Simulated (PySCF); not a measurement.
Geometry relaxation of HF

HF, computed with RKS PBE0-D4/def2-TZVP, density fitting (PySCF 2.14.0).

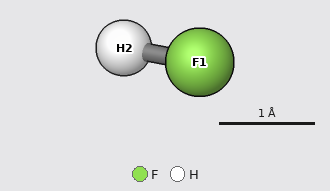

**Figure 1.** The starting structure (ball-and-stick view, seen at a tilt; atoms are numbered from 1 in the order of the input). Bond lengths as drawn: F–H 0.93 Å.

## The input
```python
import json, numpy as np
from pyscf import gto, scf, dft, mp, cc
EV, BOHR = 27.211386245988, 0.529177210903
mol = gto.M(atom="""
F -0.800108 -1.188641 1.996805
H -0.464335 -0.681910 1.293899
""", basis="def2-tzvp", charge=0, spin=0, max_memory=8670, verbose=0)
def mean_field(mol, dm=None):
    mf = dft.RKS(mol, xc="pbe0").density_fit()
    mf.conv_tol = 1e-9; mf.grids.level = 4
    mf.kernel(dm0=dm)
    if not mf.converged: mf = mf.newton().run(mf.mo_coeff, mf.mo_occ)
    assert mf.converged
    return mf
def d4(mol):
    from pyscf.dispersion.dftd4 import DFTD4Dispersion
    real = gto.M(atom=[(mol.atom_pure_symbol(i), mol.atom_coord(i)) for i in range(2)], unit='B', charge=mol.charge, spin=None, basis='def2-svp', verbose=0)
    r = DFTD4Dispersion(real, xc="pbe0", atm=True).get_dispersion(grad=True); return r["energy"], r["gradient"]
def energy_and_gradient(mol, dm=None):
    mf = mean_field(mol, dm); e, g = d4(mol)
    return mf, (mf.e_tot + e) * EV, (mf.nuc_grad_method().kernel()[:2] + g) * EV / BOHR
out = {}
# rational-function steps on a BFGS-updated Hessian; the first Hessian (eV/A^2) comes from GFN2-xTB
H = np.load("h0.npy"); x = mol.atom_coords(unit="A").ravel(); dm = old = None; trust = 0.2; steps = []
for it in range(90):
    mol.set_geom_(x.reshape(-1, 3), unit="A"); mf, e, g = energy_and_gradient(mol, dm); g = g.ravel(); dm = mf.make_rdm1()
    print(f"relax step {it + 1}: E = {e:.6f} eV, largest force component {abs(g).max():.4f} eV/A", flush=True); steps.append([e, x.reshape(-1, 3).tolist(), (-g).reshape(-1, 3).tolist()])
    if abs(g).max() < 0.008: out['converged'] = True; break
    if old is not None:
        s, z = x - old[0], g - old[1]
        if s @ z > 1e-8: H = H + np.outer(z, z) / (s @ z) - np.outer(H @ s, H @ s) / (s @ H @ s)
        trust = max(0.03, trust / 2) if e > old[2] + 1e-4 else min(0.35, trust * 1.3)
    w, V = np.linalg.eigh(H); w = np.maximum(abs(w), 0.08); f = V.T @ g; M = np.diag(np.append(w, 0.0)); M[-1, :-1] = M[:-1, -1] = f
    dx = V @ (-f / (w - np.linalg.eigvalsh(M)[0])); big = np.linalg.norm(dx.reshape(-1, 3), axis=1).max(); dx *= min(1, trust / big)
    old = (x, g, e); x = x + dx
out.update(energy=e, forces=steps[-1][2], positions=steps[-1][1], steps=steps)
out['s2'] = mf.spin_square()[0]; out['nelec'] = mol.nelec
print(f"Total energy {out['energy']:.6f} eV, <S^2> {out['s2']:.4f}")
json.dump(out, open("out.json", "w"), default=float)
```

Run on 4 threads of Intel Xeon @ 2.50GHz, 180 GiB of memory available, shared host.

Launch command:
```bash
OMP_NUM_THREADS=4 python run.py
```

## Log
```
relax step 1: E = -2731.801313 eV, largest force component 0.4115 eV/A
relax step 2: E = -2731.803808 eV, largest force component 0.0615 eV/A
relax step 3: E = -2731.803862 eV, largest force component 0.0021 eV/A
```

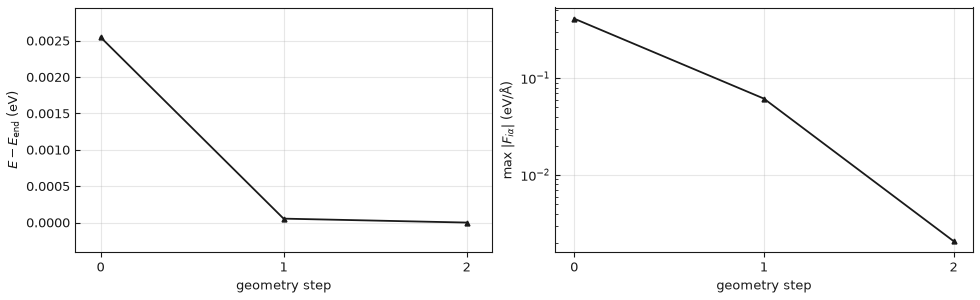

**Figure 2.** Progress of the relaxation, step by step (the first geometry is step 0 here and step 1 in the log). After 2 geometry steps the energy has fallen by 0.003 eV. Largest force component: 0.41 eV/Å at the start, 0.0021 eV/Å at the end. The largest moves after the best rigid fit, 0.005 Å, are those of F1 and H2. Largest moves by element: F 0.005 Å, H 0.005 Å. Among the contacts that change: F1–H2 0.929 → 0.920 Å. (Atoms are counted from 1 in the order of the input.)

```
Total energy -2731.803862 eV, <S^2> 0.0000
```

## Trajectory as extended XYZ (Å, eV, eV/Å), 3 frames, from step=1 to step=3
```
2
Properties=species:S:1:pos:R:3:forces:R:3 step=1 energy=-2731.80131
F    -0.8001   -1.1886    1.9968    0.1967   0.2966  -0.4114
H    -0.4643   -0.6819    1.2939   -0.1966  -0.2966   0.4115
2
Properties=species:S:1:pos:R:3:forces:R:3 step=2 energy=-2731.80381
F    -0.7970   -1.1862    1.9931   -0.0292  -0.0444   0.0615
H    -0.4656   -0.6851    1.2981    0.0293   0.0444  -0.0615
2
Properties=species:S:1:pos:R:3:forces:R:3 step=3 energy=-2731.80386
F    -0.7960   -1.1869    1.9937    0.0012   0.0015  -0.0021
H    -0.4647   -0.6848    1.2976   -0.0010  -0.0015   0.0021
```

## Results in brief

- outcome: converged
- total energy: −2731.8039 eV
- largest force (length of the vector) at the end: 0.003 eV/Å
- wall time: 5.6 s (CPU time 13 s)
- peak memory: 0.32 GiB
